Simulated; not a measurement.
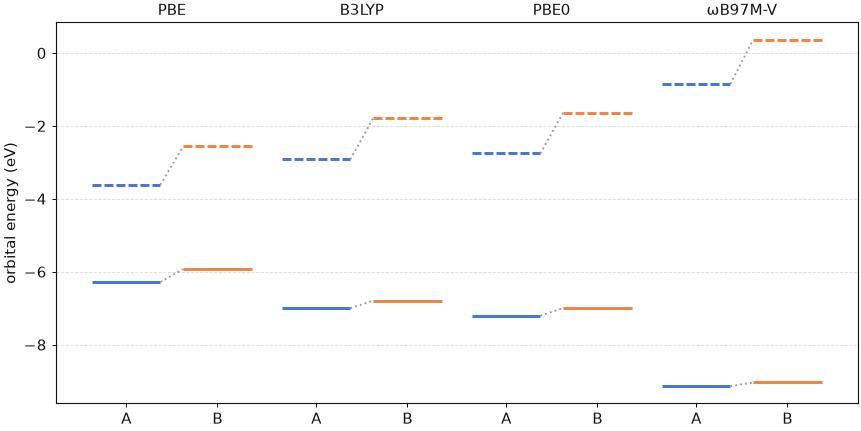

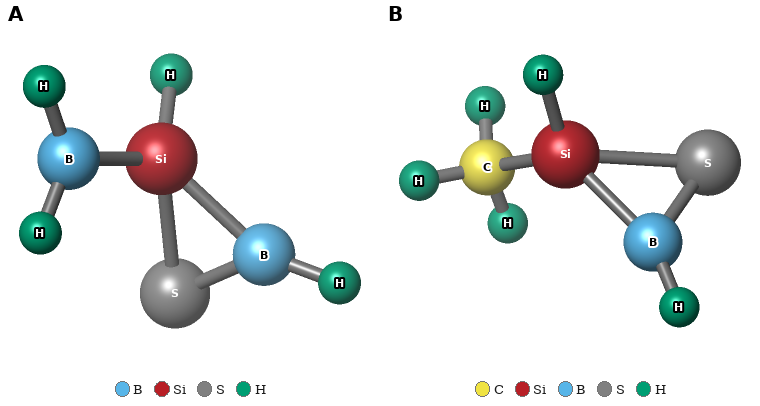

One change: A, B₂SiH₄S (SMILES B[Si@H]1BS1), becomes B, CH₅BSSi (SMILES C[Si@H]1BS1). BH₂ on Si is replaced by CH₃. HOMO (solid) and LUMO (dashed) computed in def2-TZVPP at PBE0-D4/def2-TZVP geometries, both minima by their frequencies, gas phase. Empty levels above zero depend strongly on the basis.

What does the change do to HOMO and LUMO?

Answer. PBE: the HOMO rises by 0.36 eV, the LUMO rises by 1.05 eV, and the separation goes from 2.67 to 3.37 eV. B3LYP: the HOMO rises by 0.21 eV, the LUMO rises by 1.13 eV, and the separation goes from 4.08 to 5.00 eV. PBE0: the HOMO rises by 0.21 eV, the LUMO rises by 1.12 eV, and the separation goes from 4.45 to 5.36 eV. ωB97M-V: the HOMO rises by 0.10 eV, the LUMO rises by 1.21 eV, and the separation goes from 8.29 to 9.40 eV.

Do the functionals agree on the effect?

Answer. They agree on the direction for both levels; the HOMO shift lies between 0.10 and 0.36 eV and the LUMO shift between 1.05 and 1.21 eV, while the separations themselves differ by up to 6.0 eV between functionals.
